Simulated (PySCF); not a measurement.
Input

```
{"job": {"xc": "PBE0", "basis": "6-31G*", "kind": "nmr", "pop": true}, "charge": 0, "multiplicity": 1}
O      0.435077    -2.414823     0.437565
C      0.380673    -1.223437     0.195323
C     -0.901504    -0.546322    -0.132410
C     -2.037570    -0.898560     0.591897
C     -3.251354    -0.297309     0.319780
C     -3.346372     0.642860    -0.693734
C     -2.226851     0.973306    -1.439239
C     -1.006156     0.385276    -1.161303
C      1.580753    -0.389745     0.254195
C      2.868758    -0.852446     0.373566
C      3.818075     0.176826     0.467710
C      3.246233     1.413553     0.438330
S      1.543089     1.346531     0.281912
H     -1.947559    -1.639947     1.371810
H     -4.125945    -0.565341     0.893781
H     -4.295536     1.110873    -0.909196
H     -2.304856     1.691295    -2.242219
H     -0.144551     0.626187    -1.766149
H      3.098654    -1.902548     0.384633
H      4.876742     0.012503     0.557657
H      3.731280     2.368210     0.498060
```

Command:

```sh
OMP_NUM_THREADS=1 python ens_run.py task.json out
```

Geometry: GFN2-xTB.

These are results of PBE0/6-31G*, SCF density, gas phase, non-relativistic (PySCF 2.14.0), not measurements.

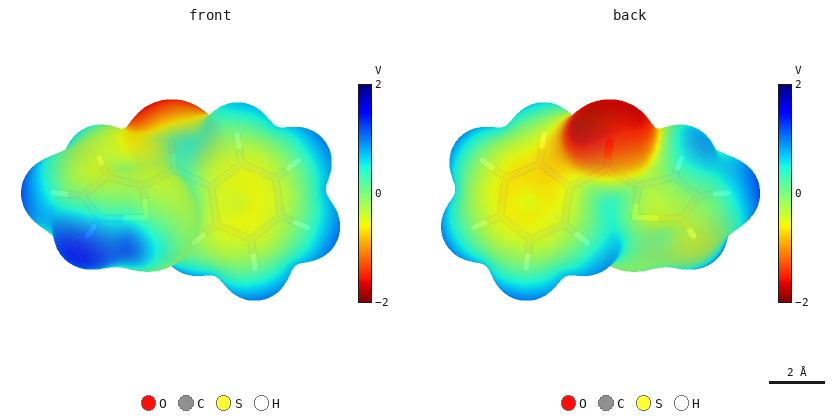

C11H8OS. The electrostatic potential painted on the density surface at 0.002 e/bohr³, seen from the front and from behind; the colour scale runs from red (negative) to blue (positive).

Q: Where is the surface potential most negative and most positive?

A: The most negative region (about −1.8 V) lies over O1, the most positive (about +1.4 V) over H21. O1 is a likely acceptor of a hydrogen bond.

The PBE0/6-31G* NMR shielding run behind this (21 atoms in its input) took 83 s of wall time on one thread of Intel Xeon Platinum 8259CL, with a peak memory of 0.94 GiB. The host was shared with other jobs, which can slow a run.
